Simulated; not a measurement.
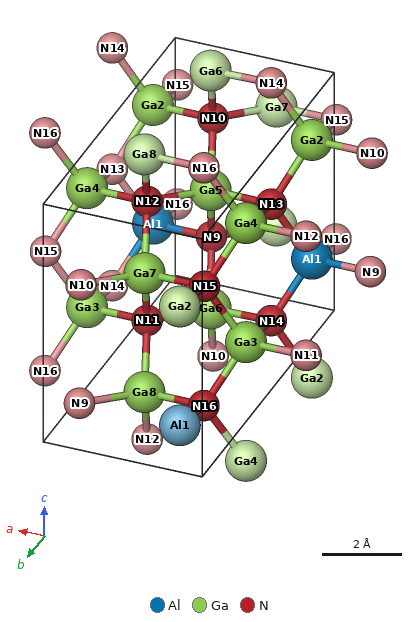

The structure as given in the input (ball-and-stick view of the cell of the calculation, seen at an oblique angle; neighbours outside the cell are drawn fainter; atoms are numbered from 1 in the order of the input).

## Run report: AlGa7N8, geometry relaxation (part 1 of 2)

AlGa7N8 (16 atoms in the cell), computed with DFT PBEsol, scalar-relativistic, plane waves, PAW, no spin polarisation.

The structure was built on a prototype by a generator; it need not be a known phase. Figures and captions count atoms from 1; the log counts them from 0 in places.

### Input file
```yaml
crystal:
  lattice:
    - [0.0, 0.0, -5.1640681976]
    - [3.1731514208, 5.4960594809, 0.0]
    - [3.1731514208, -5.4960594809, 0.0]
  atoms:
    - { symbol: Al, position: [0.0016464206, 0.1666666667, 0.3333333333] }
    - { symbol: Ga, position: [0.0011706251, 0.167267704, 0.833633852] }
    - { symbol: Ga, position: [0.0011706251, 0.666366148, 0.332732296] }
    - { symbol: Ga, position: [0.0011706251, 0.666366148, 0.833633852] }
    - { symbol: Ga, position: [0.5006588512, 0.3325204236, 0.6650408473] }
    - { symbol: Ga, position: [0.5006588512, 0.3325204236, 0.1674795764] }
    - { symbol: Ga, position: [0.5009205025, 0.8333333333, 0.6666666667] }
    - { symbol: Ga, position: [0.5006588512, 0.8349591527, 0.1674795764] }
    - { symbol: "N", position: [0.6336520968, 0.1666666667, 0.3333333333] }
    - { symbol: "N", position: [0.6231573499, 0.167194298, 0.833597149] }
    - { symbol: "N", position: [0.6231573499, 0.666402851, 0.332805702] }
    - { symbol: "N", position: [0.6231573499, 0.666402851, 0.833597149] }
    - { symbol: "N", position: [0.1216912632, 0.3299312946, 0.6598625892] }
    - { symbol: "N", position: [0.1216912632, 0.3299312946, 0.1700687054] }
    - { symbol: "N", position: [0.1237467117, 0.8333333333, 0.6666666667] }
    - { symbol: "N", position: [0.1216912632, 0.8401374108, 0.1700687054] }
basis:
  ecutwfc: 420
kpoints:
  mp_grid: { grid: [6, 6, 6] }
hamiltonian:
  xc: pbesol
scf:
  occupations: { method: fixed }
output:
  forces: true
  stress: true
  eigenvalues: true
relax:
  adjacent_minimum: "off"
  f_tol: 0.0015
  max_steps: 50
  cell: { stress_tol: 0.02 }
```

Launched with:
```bash
dft run input.yaml --threads 4 --pin off --max-ram 10240MiB --backend cpu --events-out ev --progress --plain --runs-dir out
```

### Output
```
Engine: dft, x86_64-unknown-linux-gnu
Pseudopotentials: kind: paw
Pseudopotential: Al, paw, valence charge 3, recommended cutoff 420 eV (normal), Al.paw
Pseudopotential: Ga, paw, valence charge 13, recommended cutoff 420 eV (normal), Ga.paw
Pseudopotential: N, paw, valence charge 5, recommended cutoff 420 eV (normal), N.paw
Functional definition: PBEsol
  exchange = pbesol_x
  correlation = pbesol_c
Crystal: 16 atoms, lattice volume = 180.121 Å³
Basis set: ecut = 420 eV, 3533 PW (Γ), exchange–correlation on 72×90×90 points (8 copies of the dense FFT grid, shifted against one another)
Bands: 83, of which v1, the nominal top of the filled ones, is band 67 counted from 1 (66 counted from 0)
Symmetry: 6 space group operations
Space group: P3m1 (ITA 156), of the structure as read, at distance tolerance 5.6e-5 Å
k-points: 34 of 216 (time reversal used)
Non-local potential: Al, projectors of the file, l = 0: 2, l = 1: 2, l = 2: 1
Non-local potential: Ga, projectors of the file, l = 0: 2, l = 1: 2, l = 2: 3, l = 3: 1
Non-local potential: N, projectors of the file, l = 0: 2, l = 1: 2, l = 2: 1
PAW form: soft (Blöchl's): semilocal exchange-correlation on the pseudo side does not see the compensation charge
PAW frozen core: Al, regenerated for the run's functional, and the local potential with it (the file was generated under x = pbe(κ = 0.804, μ = 0.2195149727645171), c = pbe(β = 0.06672455060314922))
PAW frozen core: Ga, regenerated for the run's functional, and the local potential with it (the file was generated under x = pbe(κ = 0.804, μ = 0.2195149727645171), c = pbe(β = 0.06672455060314922))
PAW frozen core: N, regenerated for the run's functional, and the local potential with it (the file was generated under x = pbe(κ = 0.804, μ = 0.2195149727645171), c = pbe(β = 0.06672455060314922))
PAW one-centre angular grid: Al, 110 points (default); XC on 64 Gauss nodes
PAW one-centre angular grid: Ga, 590 points (default); XC on 64 Gauss nodes
PAW one-centre angular grid: N, 110 points (default); XC on 64 Gauss nodes
Initial density: superposition of atomic densities (neutral atoms: chi_scale 0, normalization atom), corrected by the library's trained network
Initial wavefunctions: pseudopotential atomic-orbital guess
Functional: x = pbesol(κ = 0.804, μ = 0.12345679012345678), c = pbesol(β = 0.046)
SCF iter   1: F=—  HF=-29765.935899 eV  |F-HF|=—  |Δ(HF+E_count)|=         —  Δρ=1.25e-2  dr2=2.74e-1  ethr=1.77e-3  ⟨swp⟩=5.0  Hψ=8869  notcnv=0  defer=443
preconditioner: auto → Resta (q_TF=auto, 2.597 Å⁻¹)  ε∞=4.8  [insulator: Δε(μ)=2.047 eV  Ē_g=16.328 eV  n_scr=58 (ndim 8)  ℏωp=32.0 eV  f_vac=0.003  ε∞_Penn≈4.8]
SCF iter   2: F=—  HF=-29765.857258 eV  |F-HF|=—  |Δ(HF+E_count)|=   7.86e-2  Δρ=1.89e-3  dr2=6.67e-3  ethr=2.05e-4  ⟨swp⟩=2.0  Hψ=3969  notcnv=0  defer=469
SCF iter   3: F=—  HF=-29765.856254 eV  |F-HF|=—  |Δ(HF+E_count)|=   1.00e-3  Δρ=8.94e-4  dr2=1.27e-3  ethr=4.98e-6  ⟨swp⟩=2.0  Hψ=3405  notcnv=0  defer=474
SCF iter   4: F=—  HF=-29765.856259 eV  |F-HF|=—  |Δ(HF+E_count)|=   5.25e-6  Δρ=2.39e-4  dr2=9.88e-5  ethr=9.48e-7  ⟨swp⟩=3.0  Hψ=5017  notcnv=0  defer=472
SCF iter   5: F=—  HF=-29765.856156 eV  |F-HF|=—  |Δ(HF+E_count)|=   1.03e-4  Δρ=1.11e-4  dr2=1.62e-5  ethr=7.37e-8  ⟨swp⟩=2.0  Hψ=4781  notcnv=0  defer=308
SCF iter   6: F=—  HF=-29765.856111 eV  |F-HF|=—  |Δ(HF+E_count)|=   4.46e-5  Δρ=2.77e-5  dr2=1.43e-6  ethr=1.21e-8  ⟨swp⟩=2.0  Hψ=4785  notcnv=0  defer=309
SCF iter   7: F=—  HF=-29765.856111 eV  |F-HF|=—  |Δ(HF+E_count)|=   9.52e-8  Δρ=1.04e-5  dr2=1.70e-7  ethr=1.07e-9  ⟨swp⟩=2.0  Hψ=4604  notcnv=0  defer=309
SCF iter   8: F=-29765.856111 eV  HF=-29765.856111 eV  |F-HF|=1.13e-8  |Δ(HF+E_count)|=   2.65e-8  Δρ=3.01e-6  dr2=1.54e-8  ethr=7.46e-11  ⟨swp⟩=11.2  Hψ=12687  notcnv=0
SCF 1 converged in 8 iterations: F = -29765.856111 eV  dr2 = 1.54e-8
  greatest PAW one-centre occupation: 0.995 electrons in one spin orbital (limit 2), on the Ga atom at site 1 (counted from 0), in its partial waves of l = 2
relax step   1: F+E_penalty+E_count = -29765.85611124 eV  Δ(F+E_penalty+E_count) = +0.000e0 eV  max|allowed force component| = 3.174e-3 eV/Å  Δτ_max = 0.0000 Å  P = -0.000 GPa  Ω = 180.121 Å³  (8 SCF iters, dr2 threshold 1.00e-7 eV, accepted)
Initial density: handed on by an earlier stage of this run
Initial wavefunctions: those handed on with the density
iter 1 solved again at ethr=1.31e-10 eV; its pass at ethr=3.10e-3 eV (dr2=1.76e-7 eV) is discarded
SCF iter   1: F=—  HF=-29765.856165 eV  |F-HF|=—  |Δ(HF+E_count)|=         —  Δρ=1.62e-5  dr2=1.76e-7  ethr=1.31e-10  ⟨swp⟩=2.0  Hψ=8608  notcnv=0
preconditioner: auto → Resta (q_TF=auto, 2.597 Å⁻¹)  ε∞=4.8  [insulator: Δε(μ)=2.136 eV  Ē_g=16.347 eV  n_scr=58 (ndim 8)  ℏωp=32.0 eV  f_vac=0.002  ε∞_Penn≈4.8]
SCF iter   2: F=—  HF=-29765.856113 eV  |F-HF|=—  |Δ(HF+E_count)|=   5.19e-5  Δρ=8.66e-6  dr2=5.89e-8  ethr=1.31e-10  ⟨swp⟩=2.0  Hψ=4753  notcnv=0
SCF iter   3: F=—  HF=-29765.856113 eV  |F-HF|=—  |Δ(HF+E_count)|=   3.87e-9  Δρ=1.43e-6  dr2=3.61e-9  ethr=4.39e-11  ⟨swp⟩=2.0  Hψ=4433  notcnv=0
SCF iter   4: F=—  HF=-29765.856113 eV  |F-HF|=—  |Δ(HF+E_count)|=  4.73e-10  Δρ=6.80e-7  dr2=7.92e-10  ethr=1.00e-12  ⟨swp⟩=6.1  Hψ=12322  notcnv=0
SCF iter   5: F=-29765.856113 eV  HF=-29765.856113 eV  |F-HF|=1.13e-10  |Δ(HF+E_count)|=  3.64e-12  Δρ=3.16e-7  dr2=1.81e-10  ethr=1.00e-12  ⟨swp⟩=4.0  Hψ=9646  notcnv=0
SCF 2 converged in 5 iterations: F = -29765.856113 eV  dr2 = 1.81e-10
  greatest PAW one-centre occupation: 0.995 electrons in one spin orbital (limit 2), on the Ga atom at site 2 (counted from 0), in its partial waves of l = 2
relax step   2: F+E_penalty+E_count = -29765.85611310 eV  Δ(F+E_penalty+E_count) = -1.854e-6 eV  max|allowed force component| = 2.096e-3 eV/Å  Δτ_max = 0.0001 Å  P = -0.000 GPa  Ω = 180.121 Å³  energy of the carried Pulay correction = +6.723e-7 eV  (5 SCF iters, dr2 threshold 6.30e-10 eV, accepted)
Crystal: 16 atoms, lattice volume = 180.120 Å³
iter 1 solved again at ethr=1.08e-10 eV; its pass at ethr=3.10e-3 eV (dr2=1.45e-7 eV) is discarded
SCF iter   1: F=—  HF=-29765.856168 eV  |F-HF|=—  |Δ(HF+E_count)|=         —  Δρ=1.62e-5  dr2=2.68e-7  ethr=1.08e-10  ⟨swp⟩=3.0  Hψ=10448  notcnv=0
SCF iter   2: F=—  HF=-29765.856117 eV  |F-HF|=—  |Δ(HF+E_count)|=   5.18e-5  Δρ=7.89e-6  dr2=6.68e-8  ethr=1.08e-10  ⟨swp⟩=2.0  Hψ=4786  notcnv=0
SCF iter   3: F=—  HF=-29765.856117 eV  |F-HF|=—  |Δ(HF+E_count)|=   1.46e-8  Δρ=1.48e-6  dr2=3.19e-9  ethr=4.99e-11  ⟨swp⟩=2.0  Hψ=4697  notcnv=0
SCF iter   4: F=—  HF=-29765.856117 eV  |F-HF|=—  |Δ(HF+E_count)|=  4.00e-11  Δρ=6.53e-7  dr2=5.80e-10  ethr=2.38e-12  ⟨swp⟩=2.0  Hψ=4762  notcnv=0
SCF iter   5: F=-29765.856117 eV  HF=-29765.856117 eV  |F-HF|=1.13e-10  |Δ(HF+E_count)|=  7.64e-11  Δρ=2.64e-7  dr2=1.08e-10  ethr=1.00e-12  ⟨swp⟩=6.9  Hψ=12738  notcnv=0
SCF 3 converged in 5 iterations: F = -29765.856117 eV  dr2 = 1.08e-10
relax step   3: F+E_penalty+E_count = -29765.85611655 eV  Δ(F+E_penalty+E_count) = -3.458e-6 eV  max|allowed force component| = 4.134e-4 eV/Å  Δτ_max = 0.0001 Å  P = +0.001 GPa  Ω = 180.120 Å³  energy of the carried Pulay correction = +3.338e-6 eV  (5 SCF iters, dr2 threshold 2.75e-10 eV, accepted)
Initial wavefunctions: pseudopotential atomic-orbital guess (no wavefunctions were taken with the density)
iter 1 solved again at ethr=3.45e-8 eV; its pass at ethr=3.10e-3 eV (dr2=4.62e-5 eV) is discarded
SCF iter   1: F=—  HF=-29765.856239 eV  |F-HF|=—  |Δ(HF+E_count)|=         —  Δρ=2.86e-6  dr2=8.68e-9  ethr=3.45e-8  ⟨swp⟩=3.4  Hψ=16303  notcnv=0  defer=474
preconditioner: auto → Resta (q_TF=auto, 2.597 Å⁻¹)  ε∞=4.8  [insulator: Δε(μ)=2.136 eV  Ē_g=16.351 eV  n_scr=58 (ndim 8)  ℏωp=32.0 eV  f_vac=0.002  ε∞_Penn≈4.8]
SCF iter   2: F=—  HF=-29765.856154 eV  |F-HF|=—  |Δ(HF+E_count)|=   8.45e-5  Δρ=1.34e-6  dr2=1.97e-9  ethr=6.48e-12  ⟨swp⟩=3.0  Hψ=6865  notcnv=0  defer=422
SCF iter   3: F=—  HF=-29765.856154 eV  |F-HF|=—  |Δ(HF+E_count)|=  1.78e-10  Δρ=8.46e-7  dr2=7.23e-10  ethr=1.47e-12  ⟨swp⟩=2.0  Hψ=2949  notcnv=0  defer=422
SCF iter   4: F=—  HF=-29765.856154 eV  |F-HF|=—  |Δ(HF+E_count)|=  1.46e-11  Δρ=5.38e-7  dr2=3.09e-10  ethr=1.00e-12  ⟨swp⟩=1.0  Hψ=2517  notcnv=0  defer=422
SCF iter   5: F=—  HF=-29765.856154 eV  |F-HF|=—  |Δ(HF+E_count)|=  1.09e-11  Δρ=1.76e-7  dr2=3.64e-11  ethr=1.00e-12  ⟨swp⟩=1.0  Hψ=2518  notcnv=0  defer=422
SCF iter   6: F=-29765.856154 eV  HF=-29765.856154 eV  |F-HF|=1.82e-11  |Δ(HF+E_count)|=  1.09e-11  Δρ=8.81e-8  dr2=8.48e-12  ethr=1.00e-12  ⟨swp⟩=12.2  Hψ=15062  notcnv=0
SCF 4 converged in 6 iterations: F = -29765.856154 eV  dr2 = 8.48e-12
relax step   4: F+E_penalty+E_count = -29765.85615449 eV  Δ(F+E_penalty+E_count) = -3.794e-5 eV  max|allowed force component| = 4.124e-4 eV/Å  Δτ_max = 0.0000 Å  P = +0.001 GPa  Ω = 180.120 Å³  stress off target by 1.59e-2 GPa  SCF on the basis re-selected at this cell (its energy is not comparable with the rows above)  (6 SCF iters)
```

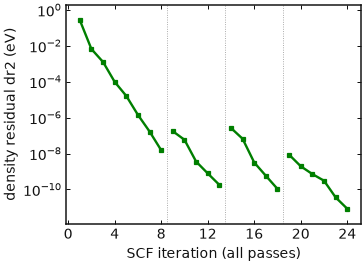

Convergence of the self-consistent field: density residual dr2 against the SCF iteration. The dotted lines part the SCF passes of the relaxation: geometry steps, rejected trials and re-solves on a re-selected basis. The passes take 8, 5, 5 and 6 iterations.

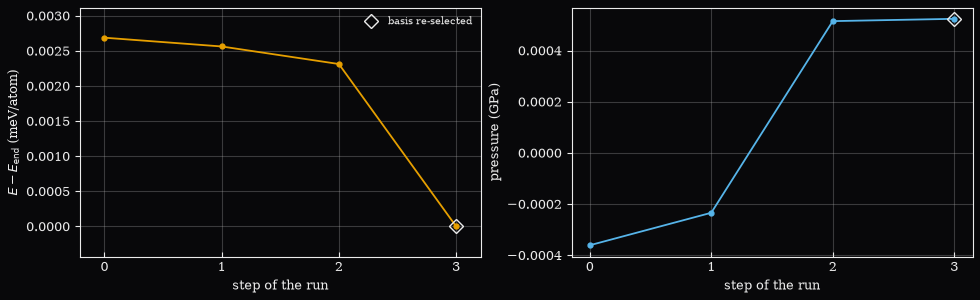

Progress of the relaxation, step by step (the first geometry is step 0 here and step 1 in the log). Over 2 geometry steps the energy falls by next to nothing (0.0 meV per atom). The largest force component goes from 0.0032 to 0.00041 eV/Å. The pressure goes from 0.00 to 0.00 GPa. No atom moves by more than 0.005 Å. The cell stays as it was. The space group stays P3m1 (No. 156). A last SCF at the same geometry on a re-selected plane-wave basis shifts the energy by next to nothing (0.0 meV per atom). (Atoms are counted from 1 in the order of the input.)

```
basis re-selected at this cell: Δ(F+E_penalty+E_count) = -3.794e-5 eV, ΔP = +0.000 GPa vs the last step (what re-selecting the basis moved, of the pressure what is left beyond the Pulay correction that the steps carried, after the strain that the cell walked since its last selection, with what the two solves' SCF thresholds leave and, on support functions, any second-order correction that the steps lacked; it is no measure of the basis error at this ecutwfc). This SCF's stress stands 1.59e-2 GPa from its target on what of the cell is left free (relax.cell.stress_tol is 2.00e-2 GPa) and its largest allowed force component is 4.12e-4 eV/Å (relax.f_tol is 1.50e-3 eV/Å): within both
SCF converged after 6 iterations
Free energy (F): -29765.856154 eV
Harris-Foulkes:  -29765.856154 eV  (|F-HF|=1.82e-11)
Internal energy: -29765.856154 eV  (E = F + TS)
E sigma→0 (E₀):  -29765.856154 eV
Fermi energy:    9.308507 eV
--- Per-component energies (eV) ---
  E_band       = -46.615913
  E_kinetic    = 1886.006700
  E_local      = -14479.199148  (includes V_loc(G=0)·N_el)
  E_nonlocal   = 3384.510022
  E_hartree    = 6645.317781
  E_xc         = -994.575334
  E_vxc        = -1044.603951  (∫ρ·V_xc dr)
  E_paw        = -15110.090807  (= ΣΔE_a)
  E_vpaw       = -3083.965330  (= ΣTr[D̂ρ^β])
  E_aug_tail   = 0.000182  (compensation charges beyond the density's cutoff)
  E_ewald      = -11104.110324
  E_core_change = 6.284774  (= ΣΔE_core)
  E_smearing   = -0.000000  (= −TS)
  E_closure    = 0.000000  (closes the sum)
  Σ components = -29765.856154   (vs F -29765.856154, Δ=0.00e0)
--- Forces (eV/Å), atoms counted from 1 ---
  atom   1  Al     0.00000000    -0.00000000     0.00035150
  atom   2  Ga     0.00024166     0.00013952    -0.00037838
  atom   3  Ga    -0.00024166     0.00013952    -0.00037838
  atom   4  Ga     0.00000000    -0.00027904    -0.00037838
  atom   5  Ga    -0.00017614     0.00010169    -0.00023456
  atom   6  Ga    -0.00000000    -0.00020339    -0.00023456
  atom   7  Ga    -0.00000000     0.00000000    -0.00039664
  atom   8  Ga     0.00017614     0.00010169    -0.00023456
  atom   9  N      0.00000000    -0.00000000    -0.00019494
  atom  10  N      0.00000076     0.00000044     0.00041258
  atom  11  N     -0.00000076     0.00000044     0.00041258
  atom  12  N      0.00000000    -0.00000088     0.00041258
  atom  13  N      0.00029175    -0.00016844     0.00015821
  atom  14  N     -0.00000000     0.00033689     0.00015821
  atom  15  N     -0.00000000     0.00000000     0.00036887
  atom  16  N     -0.00029175    -0.00016844     0.00015821
  max |Σ_I F_I| component: 2.35e-6 eV/Å
--- Stress (GPa, compression-positive) ---
       -0.007161      -0.000000       0.000000
       -0.000000      -0.007161       0.000000
        0.000000       0.000000       0.015894
  P = ⅓ Tr σ = 0.0005 GPa (0.005 kbar)
--- Band table (eV; the first three rows and the last of 34) ---
```

The PBEsol cell relaxation behind this (16 atoms in its input) took 34 s of wall time on 4 threads of Intel Xeon 6975P-C (Granite Rapids), with a peak memory of 0.94 GiB. The host was shared, so the time is rough. The program was a development build.
